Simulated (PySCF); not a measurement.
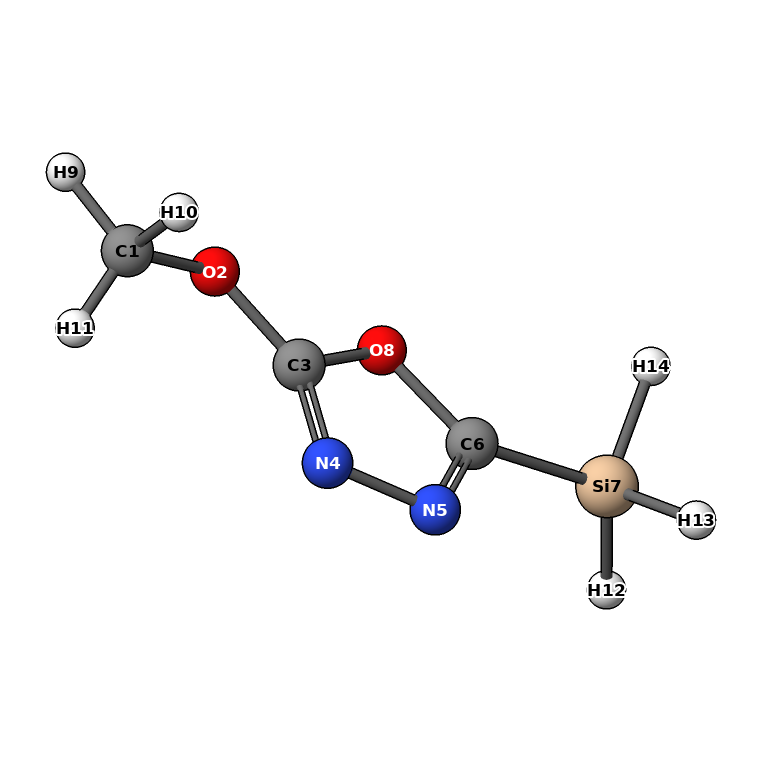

The questions are on isotropic NMR shieldings of the C atoms. Geometry: a frame of a GFN2-xTB molecular-dynamics simulation, not a minimum. Method: GIAO PBE0/pcSseg-1 NMR shielding, non-relativistic, gas phase (PySCF 2.14.0).

Give the isotropic NMR shieldings of the C atoms atom by atom.

| atom | σ (ppm) |
| --- | --- |
| C1 | 121.0 |
| C3 | 5.7 |
| C6 | 33.1 |

Time and hardware: the PBE0/pcSseg-1 NMR shielding run behind this (14 atoms in its input) took 57 s (wall time) on one thread (processor not recorded).
